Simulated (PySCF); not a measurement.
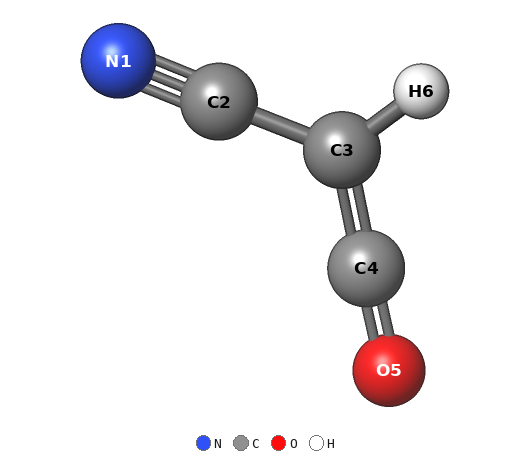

The geometry was computed by an optimisation with PBE0-D3(BJ)/def2-SVP. No frequency run is at hand to confirm it as a minimum. Method: B3LYP/pcJ-1 indirect spin-spin coupling, non-relativistic, gas phase (PySCF 2.14.0). Isotopes: 13C, 1H, 15N, 17O.

Give the spin–spin coupling constants of these pairs, with the number of bonds between them: N1/C2, C2/C3, C3/C4, C3/H6, C4/O5, N1/C3, C2/H6, C2/C4, C3/O5, C4/H6, N1/H6, O5/H6.

| pair | bonds apart | J (Hz) |
| --- | --- | --- |
| N1, C2 | 1 | −18.9 |
| C2, C3 | 1 | 114.0 |
| C3, C4 | 1 | 130.4 |
| C3, H6 | 1 | 196.6 |
| C4, O5 | 1 | 16.4 |
| N1, C3 | 2 | 4.0 |
| C2, H6 | 2 | −8.1 |
| C2, C4 | 2 | 3.0 |
| C3, O5 | 2 | 2.3 |
| C4, H6 | 2 | −0.9 |
| N1, H6 | 3 | −1.5 |
| O5, H6 | 3 | −0.8 |

The B3LYP/pcJ-1 indirect spin-spin coupling run behind this (6 atoms in its input) took 7.8 s on one thread (processor not recorded).
